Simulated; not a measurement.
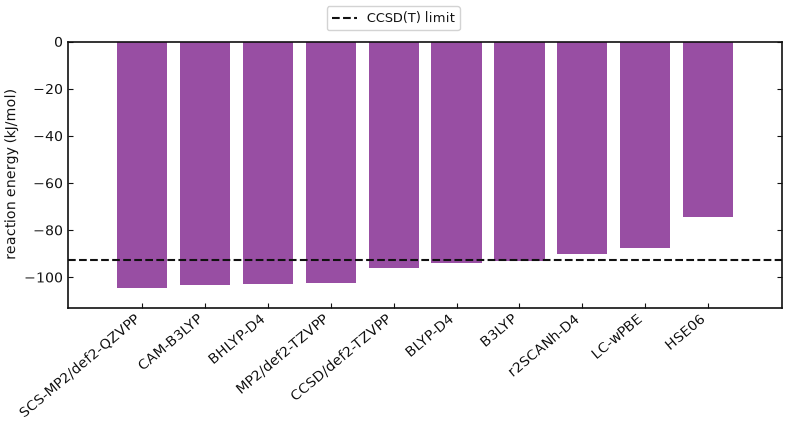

Electronic reaction energy of AlSi₂H₆Cl ([AlH2][SiH]([SiH3])Cl) + CH₄O (CO) → CH₇ClOSi₂ (CO[SiH]([SiH3])Cl) + AlH₃ ([AlH3]) (SMILES in brackets) at several levels (functionals in def2-TZVPP unless a basis is named), isolated molecules at PBE0-D4 triple-zeta geometries, minima by their frequencies, no zero-point or thermal terms. The line is frozen-core CCSD(T) at the basis limit (MP2 extrapolated from triple and quadruple zeta, plus CCSD(T) less MP2 in a smaller set). No dispersion term is added to CAM-B3LYP, B3LYP, LC-wPBE and HSE06. The distance of SCS-MP2/def2-QZVPP, MP2/def2-TZVPP and CCSD/def2-TZVPP to the limit includes basis error.

Which level comes closest to the line (CCSD(T) limit), and which misses most?

Closest B3LYP (−93.0 kJ/mol), against −92.8 kJ/mol; farthest HSE06 (−74.4 kJ/mol).

Give the values.

```csv
level,kJ/mol,less CCSD(T) limit
SCS-MP2/def2-QZVPP,−104.6,−11.7
CAM-B3LYP,−103.4,−10.5
BHLYP-D4,−102.7,−9.9
MP2/def2-TZVPP,−102.5,−9.6
CCSD/def2-TZVPP,−96.0,−3.2
BLYP-D4,−94.0,−1.1
B3LYP,−93.0,−0.2
r2SCANh-D4,−90.1,2.8
LC-wPBE,−87.5,5.4
HSE06,−74.4,18.5
CCSD(T) limit,−92.8,0.0
```

Caveats: one conformer of each flexible molecule.
